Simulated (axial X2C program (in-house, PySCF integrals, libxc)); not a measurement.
# CrF⁺: bond curves with and without spin–orbit coupling in a model world with the speed of light multiplied by 1.5

Aim: find the lowest determinant of CrF⁺, scan the bond at several levels and fit the constants, once spin-free and once with spin–orbit coupling.

Computed with an in-house X2C program for linear molecules on PySCF integrals. Level: all-electron X2C, Cr dyall-v3z, F dyall-v3z.

All values are calculated.

## (1) The job

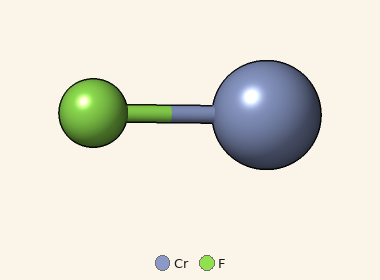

The two atoms at 1.860 Å (chromium light blue, fluorine green).

File task.json:

```json
{"zs": [24, 9], "q": 1, "bas": ["dyall-v3z", "dyall-v3z"], "levels": ["PBE0", "HF", "r2SCAN", "TPSS"], "cc": false, "r0": 1.86, "npts": 10, "nst": 2, "ntry": 6, "opt": {"cfac": 1.5}}
```

Keys: zs atomic numbers; q charge; bas basis sets; levels methods (HF also brings MP2); cc coupled cluster on or off; r0 starting distance in Å; npts points asked for on the curve; nst determinants followed; ntry starts of the search; cfac factor on the speed of light (100 gives the non-relativistic limit).

Command:

```sh
$ python so2c.py task.json out
```

Spin-free means the one-electron spin-free X2C Hamiltonian; two-component (2c) means X2C with spin–orbit coupling and atomic mean-field two-electron Coulomb and Gaunt terms; the speed of light was multiplied by 1.5, so these are model numbers, not those of the real molecule. Basis: Cr dyall-v3z contracted to [9s10p6d3f2g], F dyall-v3z contracted to [6s5p2d1f]; Gaussian nuclei, density fitting. Masses: Cr 51.941 u, F 18.998 u.

Notation: σ, π±, δ± give the projection m of an orbital's angular momentum (0, ±1, ±2), α and β its spin, Λ and M_S the sums; ω is the projection of a spinor's total angular momentum and Ω the sum. Logs are in hartree.

The results follow Hamiltonian by Hamiltonian and level by level.

## (2) State search with PBE0

PBE0 moves the distance from 1.860 Å to 1.718 Å and compares determinants there.

Spin-free determinants:

```tsv
ΔE (eV)	state	open shells
0.00	M_S = 2, Λ = 0	beyond closed shells: π+α, π-α, δ+α, δ-α
0.57	M_S = 2, Λ = 1	beyond closed shells: σα, π+α, δ+α, δ-α
1.53	M_S = 2, Λ = 2	beyond closed shells: σα, π+α, π-α, δ+α
2.18	M_S = 1, Λ = 1	beyond closed shells: σβ, π+α, δ+α, δ-α
2.32	M_S = 1, Λ = 0	beyond closed shells: π+α, π-α, δ+α, δ-β
2.83	M_S = 1, Λ = 2	beyond closed shells: σβ, π+α, π-α, δ+α
3.11	M_S = 1, Λ = 1	beyond closed shells: π-α, δ+α, δ+β, δ-α
```

Two-component determinants:

```csv
ΔE (eV),state,open shells
0.00,Ω = 2,"excess of +ω over −ω: ω = -1/2, ω = 5/2"
0.56,Ω = 1,"excess of +ω over −ω: ω = -3/2, ω = 5/2"
0.58,Ω = 3,"excess of +ω over −ω: ω = 1/2, ω = 5/2"
1.54,Ω = 4,"excess of +ω over −ω: ω = 3/2, ω = 5/2"
2.17,Ω = 0,"excess of +ω over −ω: 2 × ω = -1/2, ω = -3/2, ω = 5/2"
2.30,Ω = 1,"excess of +ω over −ω: ω = -1/2, ω = 3/2"
2.35,Ω = 1,"excess of +ω over −ω: ω = -1/2, ω = 3/2"
```

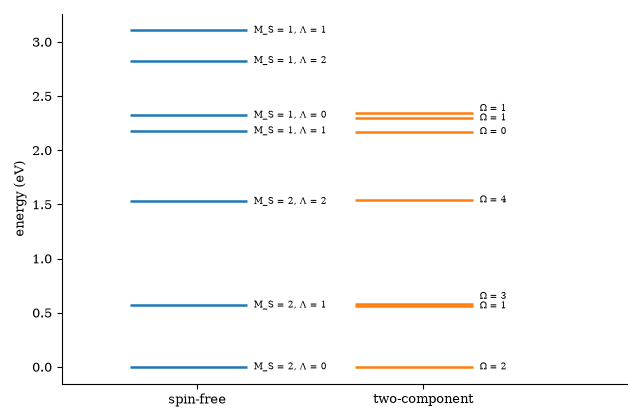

The determinants found, each set from its own lowest.

## (3) PBE0, spin-free

State followed: M_S = 2, Λ = 0 (beyond closed shells: π+α, π-α, δ+α, δ-α). The scan is laid around 1.718 Å, a first estimate of the minimum, and this SCF restarts from the orbitals of the search.

The SCF at the reference distance of 1.718 Å:

```text
spin-free X2C-1e  PBE0
basis functions 146  fitting functions 855  grid points 5074
iter        total energy     max residual
   1      -1146.646580687     3.59e-05
   2      -1146.646580693     2.27e-05
   3      -1146.646580695     1.29e-05
converged
one-electron -1704.42789710  Coulomb 550.16511626  exact exchange -14.42091919  xc functional -44.49505619  nuclear repulsion 66.53217553
```

Along the bond, energies from the lowest point:

| R (Å) | E (eV) | μ (D) | HOMO (eV) | LUMO (eV) | iterations |
| --- | --- | --- | --- | --- | --- |
| 1.495 | 1.1620 | -4.37 | -13.85 | -9.94 | 18 |
| 1.563 | 0.4753 | -4.88 | -14.26 | -10.11 | 11 |
| 1.615 | 0.1837 | -5.23 | -14.53 | -10.25 | 11 |
| 1.667 | 0.0362 | -5.56 | -14.77 | -10.39 | 11 |
| 1.718 | 0.0000 | -5.87 | -14.97 | -10.53 | 3 |
| 1.778 | 0.0628 | -6.21 | -15.15 | -10.71 | 13 |
| 1.838 | 0.2080 | -6.52 | -15.26 | -10.89 | 11 |
| 1.916 | 0.4749 | -6.88 | -15.31 | -11.11 | 13 |
| 2.010 | 0.8705 | -7.23 | -15.23 | -11.36 | 14 |
| 2.147 | 1.4806 | -7.47 | -15.07 | -11.60 | 14 |

Dipoles are positive if F is the positive end and refer to the centre of mass.

Outer orbitals at the reference distance:

| symmetry | occupied | ε (eV) | atomic character |
| --- | --- | --- | --- |
| σα | yes | -18.17 | 76% F p, 18% Cr d, 2% F s |
| σβ | yes | -18.15 | 84% F p, 10% Cr d |
| π-α | yes | -18.15 | 59% F p, 37% Cr d |
| π+α | yes | -18.15 | 59% F p, 37% Cr d |
| π+β | yes | -17.10 | 85% F p, 8% Cr d, 3% Cr f |
| π-β | yes | -17.10 | 85% F p, 8% Cr d, 3% Cr f |
| δ-α | yes | -15.61 | 100% Cr d |
| δ+α | yes | -15.61 | 100% Cr d |
| π-α | yes | -14.97 | 64% Cr d, 31% F p, 3% Cr p |
| π+α | yes | -14.97 | 64% Cr d, 31% F p, 3% Cr p |
| σα | no | -10.53 | 47% Cr d, 45% Cr s, 7% F p |
| σα | no | -8.89 | 35% Cr s, 29% Cr p, 27% Cr d |
| σβ | no | -8.62 | 60% Cr s, 35% Cr d, 3% F p |
| δ+β | no | -7.35 | 100% Cr d |

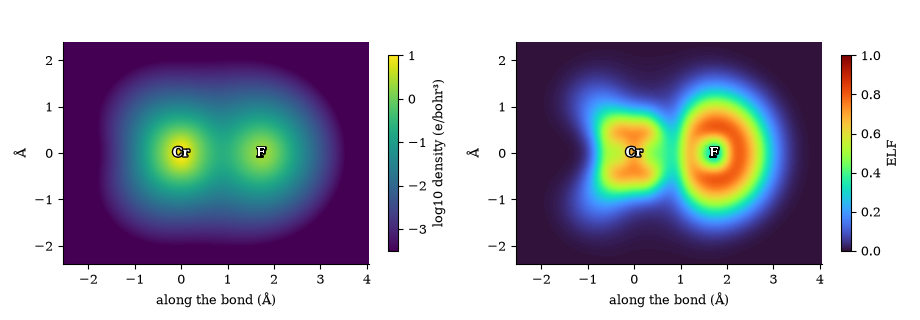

PBE0 fields in a plane through the axis, from a grid of 0.3 Å; Cr lies at z = 0 and F at z = 1.718 Å; the ELF is damped to zero where the density is low.

Re = 1.712 Å, ωe = 799 cm⁻¹, ωexe = 3.74 cm⁻¹, Be = 0.4135 cm⁻¹, De = 3.64 eV, μ = -5.83 D.

## (4) HF, spin-free

Output at 1.718 Å:

```text
spin-free X2C-1e  HF
basis functions 146  fitting functions 855  grid points 5074
iter        total energy     max residual
   1      -1145.414282072     1.81e-01
   2      -1145.447002103     2.17e-02
   3      -1145.450557032     3.31e-02
   4      -1145.451875928     3.62e-03
   5      -1145.451987263     1.44e-03
   6      -1145.452014796     9.92e-04
   7      -1145.452018805     2.09e-04
   8      -1145.452019686     9.85e-05
   9      -1145.452019830     5.11e-05
  10      -1145.452019856     1.37e-05
  11      -1145.452019861     6.98e-06
  12      -1145.452019861     2.84e-06
converged
one-electron -1704.24503526  Coulomb 550.10362553  exact exchange -57.84278566  xc functional 0.00000000  nuclear repulsion 66.53217553
```

Re = 1.748 Å, ωe = 788 cm⁻¹, ωexe = 3.09 cm⁻¹, Be = 0.3968 cm⁻¹, De = 2.06 eV, μ = -7.54 D.

## (5) r2SCAN, spin-free

Output at 1.718 Å:

```text
spin-free X2C-1e  r2SCAN
basis functions 146  fitting functions 855  grid points 5074
iter        total energy     max residual
   1      -1146.883962786     4.99e-02
   2      -1146.884603371     1.45e-02
   3      -1146.884605503     2.65e-02
   4      -1146.885807293     3.95e-03
   5      -1146.885839089     1.31e-03
   6      -1146.885851786     8.22e-04
   7      -1146.885853968     1.62e-04
   8      -1146.885854212     5.90e-05
   9      -1146.885854221     2.01e-05
  10      -1146.885854223     1.96e-06
converged
one-electron -1704.58084737  Coulomb 550.32949591  exact exchange 0.00000000  xc functional -59.16667829  nuclear repulsion 66.53217553
```

Re = 1.714 Å, ωe = 792 cm⁻¹, ωexe = 3.95 cm⁻¹, Be = 0.4124 cm⁻¹, De = 3.97 eV, μ = -5.56 D.

## (6) TPSS, spin-free

Output at 1.718 Å:

```text
spin-free X2C-1e  TPSS
basis functions 146  fitting functions 855  grid points 5074
iter        total energy     max residual
   1      -1146.991557672     3.37e-02
   2      -1146.993696383     2.22e-02
   3      -1146.994888571     8.45e-03
   4      -1146.995021675     1.45e-03
   5      -1146.995027309     9.17e-04
   6      -1146.995034680     2.05e-04
   7      -1146.995034992     1.58e-04
   8      -1146.995035081     1.97e-05
   9      -1146.995035084     6.91e-06
converged
one-electron -1704.39998186  Coulomb 550.11368355  exact exchange 0.00000000  xc functional -59.24091230  nuclear repulsion 66.53217553
```

Re = 1.719 Å, ωe = 783 cm⁻¹, ωexe = 3.94 cm⁻¹, Be = 0.41 cm⁻¹, De = 4.15 eV, μ = -5.34 D.

## (7) MP2, spin-free

Correlated methods: 12 electrons correlated (frozen shells, counted by type: Cr 3 s, 2 p; F 1 s), 244 virtual spinors in MP2.

MP2: Re = 1.733 Å, ωe = 781 cm⁻¹, Be = 0.4035 cm⁻¹, De = 3.81 eV.

## (8) A higher determinant, spin-free

State: M_S = 2, Λ = 1 (beyond closed shells: σα, π+α, δ+α, δ-α).

Output at the reference distance:

```text
spin-free X2C-1e  PBE0
basis functions 146  fitting functions 855  grid points 5074
iter        total energy     max residual
   1      -1146.625614998     3.34e-05
   2      -1146.625615015     1.83e-05
   3      -1146.625615017     2.16e-05
   4      -1146.625615019     1.26e-05
converged
one-electron -1703.69645051  Coulomb 549.38269559  exact exchange -14.40048791  xc functional -44.44354771  nuclear repulsion 66.53217553
```

| R (Å) | E above the lowest PBE0 point (eV) |
| --- | --- |
| 1.495 | 1.737 |
| 1.563 | 1.078 |
| 1.615 | 0.786 |
| 1.667 | 0.626 |
| 1.718 | 0.571 |
| 1.778 | 0.605 |
| 1.838 | 0.718 |
| 1.916 | 0.941 |
| 2.010 | 1.282 |

Re = 1.726 Å, ωe = 748 cm⁻¹, ωexe = 3.63 cm⁻¹, Be = 0.4066 cm⁻¹, μ = -5.92 D. Te = 0.57 eV.

## (9) The spin-free curves together

Energy (eV) of the followed determinant, spin-free, from each level's lowest point:

| R (Å) | PBE0 | HF | MP2 | r2SCAN | TPSS |
| --- | --- | --- | --- | --- | --- |
| 1.495 | 1.162 | 1.588 | 1.364 | 1.176 | 1.217 |
| 1.563 | 0.475 | 0.734 | 0.604 | 0.485 | 0.512 |
| 1.615 | 0.184 | 0.339 | 0.265 | 0.190 | 0.208 |
| 1.667 | 0.036 | 0.106 | 0.074 | 0.040 | 0.048 |
| 1.718 | 0.000 | 0.001 | 0.000 | 0.000 | 0.000 |
| 1.778 | 0.063 | 0.000 | 0.026 | 0.058 | 0.049 |
| 1.838 | 0.208 | 0.098 | 0.141 | 0.198 | 0.179 |
| 1.916 | 0.475 | 0.328 | 0.382 | 0.456 | 0.427 |
| 2.010 | 0.870 | 0.710 | 0.766 | 0.837 | 0.798 |
| 2.147 | 1.481 | 1.370 | 1.414 | 1.424 | 1.380 |

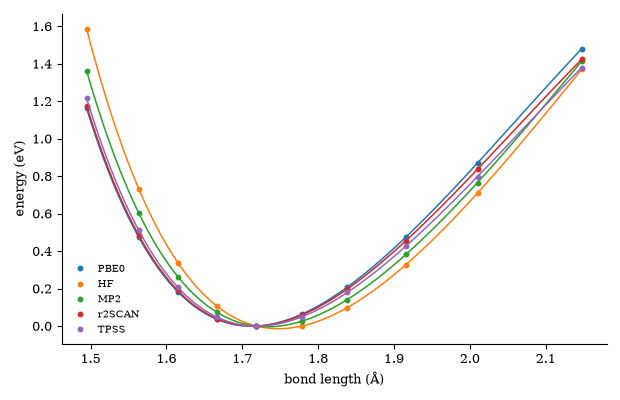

Curves of the followed state, spin-free, each from its own lowest point.

## (10) PBE0, 2c

State followed: Ω = 2 (excess of +ω over −ω: ω = -1/2, ω = 5/2). The scan is laid around 1.718 Å, a first estimate of the minimum, and this SCF restarts from the orbitals of the search.

The SCF at the reference distance of 1.718 Å:

```text
two-component X2C + atomic mean field  PBE0
basis functions 146  fitting functions 855  grid points 5074
iter        total energy     max residual
   1      -1146.529791722     3.97e-05
   2      -1146.529791758     2.46e-05
   3      -1146.529791765     4.37e-05
   4      -1146.529791780     1.74e-05
   5      -1146.529791781     9.57e-06
converged
one-electron -1704.14032281  Coulomb 550.10648804  exact exchange -14.41945383  xc functional -44.49052475  nuclear repulsion 66.53217553  atomic mean-field constant -0.11815397
```

Along the bond, energies from the lowest point:

```
R (Å)  E (eV)  μ (D)  HOMO (eV)  LUMO (eV)  iterations
1.495  1.1630  -4.37     -13.84      -9.94          18
1.563  0.4759  -4.88     -14.25     -10.11          11
1.615  0.1841  -5.23     -14.52     -10.24          11
1.667  0.0364  -5.56     -14.76     -10.39          11
1.718  0.0000  -5.87     -14.96     -10.53           5
1.778  0.0627  -6.21     -15.14     -10.71          13
1.838  0.2077  -6.52     -15.25     -10.89          11
1.916  0.4744  -6.88     -15.30     -11.11          13
2.010  0.8699  -7.23     -15.22     -11.36          14
2.147  1.4798  -7.47     -15.06     -11.60          14
```

Dipoles are positive if F is the positive end and refer to the centre of mass.

Outer spinors at the reference distance:

```
   ω  occupied  ε (eV)              atomic character     λ mixture
 1/2       yes  -18.17     76% F p, 18% Cr d, 2% F s        100% σ
-1/2       yes  -18.16             66% F p, 30% Cr d  74% π, 26% σ
-1/2       yes  -18.15             77% F p, 17% Cr d  74% σ, 26% π
 3/2       yes  -18.14             59% F p, 37% Cr d        100% π
 1/2       yes  -17.11     85% F p, 8% Cr d, 3% Cr f        100% π
-3/2       yes  -17.09     85% F p, 8% Cr d, 3% Cr f        100% π
-3/2       yes  -15.63                     100% Cr d        100% δ
 5/2       yes  -15.60                     100% Cr d        100% δ
-1/2       yes  -14.98    64% Cr d, 31% F p, 3% Cr p        100% π
 3/2       yes  -14.96    64% Cr d, 31% F p, 3% Cr p        100% π
 1/2        no  -10.53    47% Cr d, 45% Cr s, 7% F p        100% σ
 1/2        no   -8.89  35% Cr s, 29% Cr p, 27% Cr d        100% σ
-1/2        no   -8.62    60% Cr s, 35% Cr d, 3% F p        100% σ
 3/2        no   -7.36                     100% Cr d        100% δ
```

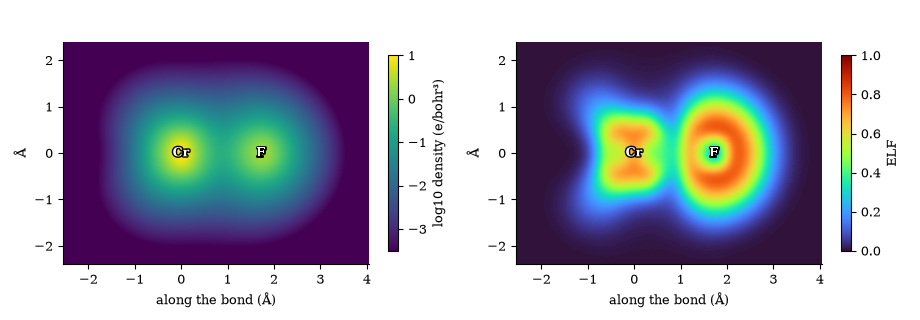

PBE0 fields in a plane through the axis, from a grid of 0.3 Å; Cr lies at z = 0 and F at z = 1.718 Å; the ELF is damped to zero where the density is low.

Re = 1.712 Å, ωe = 799 cm⁻¹, ωexe = 3.74 cm⁻¹, Be = 0.4134 cm⁻¹, De = 3.63 eV, μ = -5.83 D.

## (11) HF, 2c

The SCF at the reference distance of 1.718 Å:

```text
two-component X2C + atomic mean field  HF
basis functions 146  fitting functions 855  grid points 5074
iter        total energy     max residual
   1      -1145.297628522     1.81e-01
   2      -1145.330347145     2.17e-02
   3      -1145.333902563     3.31e-02
   4      -1145.335222017     3.49e-03
   5      -1145.335333046     1.35e-03
   6      -1145.335360294     9.69e-04
   7      -1145.335364272     2.08e-04
   8      -1145.335365147     9.85e-05
   9      -1145.335365291     4.94e-05
  10      -1145.335365319     1.36e-05
  11      -1145.335365325     7.10e-06
  12      -1145.335365327     5.17e-06
  13      -1145.335365327     3.70e-06
  14      -1145.335365328     2.90e-06
converged
one-electron -1703.95653003  Coulomb 550.04400652  exact exchange -57.83686338  xc functional 0.00000000  nuclear repulsion 66.53217553  atomic mean-field constant -0.11815397
```

Re = 1.748 Å, ωe = 788 cm⁻¹, ωexe = 3.09 cm⁻¹, Be = 0.3967 cm⁻¹, De = 2.05 eV, μ = -7.54 D.

## (12) r2SCAN, 2c

Output at 1.718 Å:

```text
two-component X2C + atomic mean field  r2SCAN
basis functions 146  fitting functions 855  grid points 5074
iter        total energy     max residual
   1      -1146.767093676     4.99e-02
   2      -1146.767725883     1.45e-02
   3      -1146.767740993     2.65e-02
   4      -1146.768938821     3.99e-03
   5      -1146.768971093     1.30e-03
   6      -1146.768983508     8.26e-04
   7      -1146.768985723     1.61e-04
   8      -1146.768985965     5.94e-05
   9      -1146.768985975     2.01e-05
  10      -1146.768985977     2.00e-06
converged
one-electron -1704.29295192  Coulomb 550.27049283  exact exchange 0.00000000  xc functional -59.16054845  nuclear repulsion 66.53217553  atomic mean-field constant -0.11815397
```

Re = 1.714 Å, ωe = 792 cm⁻¹, ωexe = 3.95 cm⁻¹, Be = 0.4124 cm⁻¹, De = 3.97 eV, μ = -5.56 D.

## (13) TPSS, 2c

The SCF at the reference distance of 1.718 Å:

```text
two-component X2C + atomic mean field  TPSS
basis functions 146  fitting functions 855  grid points 5074
iter        total energy     max residual
   1      -1146.874748477     3.37e-02
   2      -1146.876887404     2.21e-02
   3      -1146.878079900     8.45e-03
   4      -1146.878213160     1.45e-03
   5      -1146.878218810     9.24e-04
   6      -1146.878226274     2.05e-04
   7      -1146.878226584     1.57e-04
   8      -1146.878226673     1.84e-05
   9      -1146.878226676     6.89e-06
converged
one-electron -1704.11207266  Coulomb 550.05466549  exact exchange 0.00000000  xc functional -59.23484107  nuclear repulsion 66.53217553  atomic mean-field constant -0.11815397
```

Re = 1.719 Å, ωe = 783 cm⁻¹, ωexe = 3.94 cm⁻¹, Be = 0.4099 cm⁻¹, De = 4.15 eV, μ = -5.34 D.

## (14) Correlated methods, 2c

Correlated methods: 12 electrons correlated (frozen shells, counted by type: Cr 3 s, 2 p; F 1 s), 244 virtual spinors in MP2.

MP2: Re = 1.733 Å, ωe = 781 cm⁻¹, Be = 0.4035 cm⁻¹, De = 3.81 eV.

## (15) A higher determinant, 2c

State: Ω = 1 (excess of +ω over −ω: ω = -3/2, ω = 5/2).

Output at the reference distance:

```text
two-component X2C + atomic mean field  PBE0
basis functions 146  fitting functions 855  grid points 5074
iter        total energy     max residual
   1      -1146.509085767     5.78e-05
   2      -1146.509085811     3.66e-05
   3      -1146.509085814     5.92e-05
   4      -1146.509085837     2.29e-05
   5      -1146.509085839     1.35e-05
converged
one-electron -1703.41118117  Coulomb 549.32619260  exact exchange -14.39903905  xc functional -44.43907977  nuclear repulsion 66.53217553  atomic mean-field constant -0.11815397
```

```csv
R (Å),E above the lowest PBE0 point (eV)
1.495,1.731
1.563,1.072
1.615,0.779
1.667,0.620
1.718,0.563
1.778,0.597
1.838,0.710
1.916,0.934
2.010,1.274
```

Re = 1.727 Å, ωe = 748 cm⁻¹, ωexe = 3.63 cm⁻¹, Be = 0.4066 cm⁻¹, μ = -5.92 D. Te = 0.56 eV.

## (16) The 2c curves together

Energy (eV) of the followed determinant, 2c, from each level's lowest point:

| R (Å) | PBE0 | HF | MP2 | r2SCAN | TPSS |
| --- | --- | --- | --- | --- | --- |
| 1.495 | 1.163 | 1.590 | 1.365 | 1.177 | 1.218 |
| 1.563 | 0.476 | 0.734 | 0.605 | 0.486 | 0.512 |
| 1.615 | 0.184 | 0.340 | 0.265 | 0.191 | 0.208 |
| 1.667 | 0.036 | 0.107 | 0.074 | 0.040 | 0.048 |
| 1.718 | 0.000 | 0.001 | 0.000 | 0.000 | 0.000 |
| 1.778 | 0.063 | 0.000 | 0.026 | 0.058 | 0.049 |
| 1.838 | 0.208 | 0.098 | 0.141 | 0.197 | 0.179 |
| 1.916 | 0.474 | 0.328 | 0.382 | 0.455 | 0.426 |
| 2.010 | 0.870 | 0.710 | 0.766 | 0.837 | 0.798 |
| 2.147 | 1.480 | 1.369 | 1.413 | 1.423 | 1.379 |

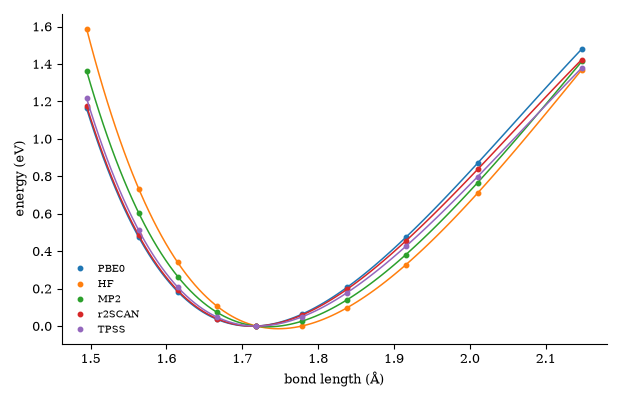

Curves of the followed state, 2c, each from its own lowest point.

The whole job took 2.8 min on 1 thread of Arm Neoverse N1, shared host; peak memory 0.29 GiB.

## (17) Constants

Lowest determinant that the search found at its distance, spin-free: M_S = 2, Λ = 0 (beyond closed shells: π+α, π-α, δ+α, δ-α).

Lowest determinant that the search found at its distance, 2c: Ω = 2 (excess of +ω over −ω: ω = -1/2, ω = 5/2).

| Hamiltonian | level | Re (Å) | ωe (cm⁻¹) | De (eV) | μ (D) |
| --- | --- | --- | --- | --- | --- |
| spin-free | PBE0 | 1.712 | 799 | 3.64 | -5.83 |
| spin-free | HF | 1.748 | 788 | 2.06 | -7.54 |
| spin-free | MP2 | 1.733 | 781 | 3.81 | n/a |
| spin-free | r2SCAN | 1.714 | 792 | 3.97 | -5.56 |
| spin-free | TPSS | 1.719 | 783 | 4.15 | -5.34 |
| 2c | PBE0 | 1.712 | 799 | 3.63 | -5.83 |
| 2c | HF | 1.748 | 788 | 2.05 | -7.54 |
| 2c | MP2 | 1.733 | 781 | 3.81 | n/a |
| 2c | r2SCAN | 1.714 | 792 | 3.97 | -5.56 |
| 2c | TPSS | 1.719 | 783 | 4.15 | -5.34 |

Dipoles are positive if F is the positive end and refer to the centre of mass.

Time per point (s) on 1 thread of Arm Neoverse N1, shared host (2c runs); the times are rough: PBE0 0.9, HF 0.46, MP2 0.65, r2SCAN 1.1, TPSS 1.2.

In words: At MP2, going from spin-free to two-component changes Re by 0 mÅ, ωe by 0.0 %, which is small (part of it comes from the scalar share of the two-electron terms). De moves by 0.00 eV; both De rest on single-determinant atoms, which can miss part of an open shell's spin–orbit lowering.

De refers to Cr+ + F, each in the lowest determinant found, which need not be this curve's own limit. Each curve is one determinant whose occupation by symmetry is held fixed; it was picked as the lowest of a PBE0 search that is not exhaustive. De is counted from the lowest determinant-based energies of the atoms at the same level, without counterpoise correction. Density functionals use the spin component along the axis (collinear). The meta-GGAs lack a current-density term, which matters for open shells with orbital currents, atoms included. With several unpaired electrons one determinant need not be a pure state. These are model numbers, with the speed of light changed.
